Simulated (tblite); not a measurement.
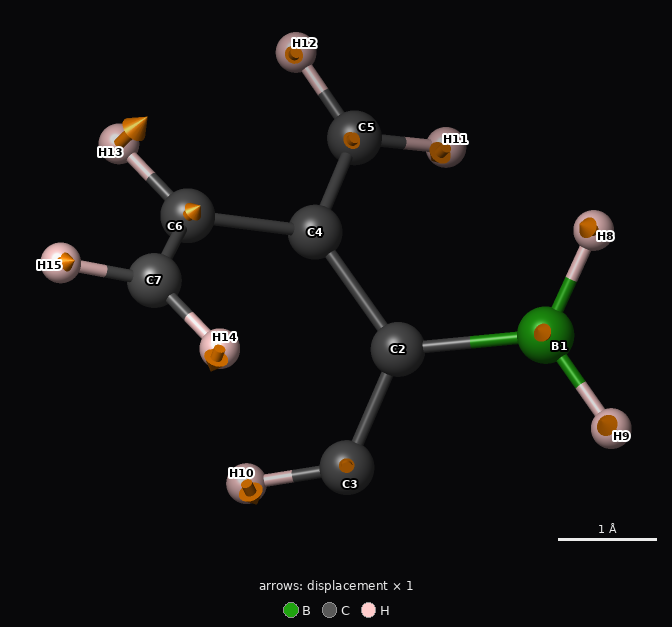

This is a relaxation of C6H8B (multiplicity 2). The starting structure is drawn; orange arrows show the displacements, at their true length. The two geometries are superimposed by the best rigid fit.

Style: ball-and-stick. Shown from a free direction.

All numbers below come from tblite 0.8.0, GFN2-xTB geometry optimisation, gas phase. 

Q: Atoms of which element are displaced furthest, and by how much?

A: Hydrogen: up to 0.51 Å, against 0.22 Å for carbon.

Q: What did the optimiser do to the structure, and how much energy did it gain?

A: The energy falls by 0.193 eV in 94 geometry steps. The atom that moves furthest after the best rigid fit is H13 (0.51 Å). By element the largest moves are H 0.51 Å, C 0.22 Å, B 0.20 Å. Among the contacts that change: C4–C6 1.478 → 1.454 Å, C4–C5 1.355 → 1.332 Å, C2–C4 1.490 → 1.511 Å, B1–H8 1.188 → 1.169 Å. Among the angles between lasting bonds that change: C2–C3–H10 122.7° → 139.0°, C4–C6–H13 119.2° → 114.5°, C5–C4–C6 118.0° → 122.0°.

Run time: the GFN2-xTB geometry optimisation behind this (15 atoms in its input) took 0.48 s of wall time on one thread of Arm Neoverse V1, with a peak memory of 0.17 GiB. The host was shared, so the time is rough.
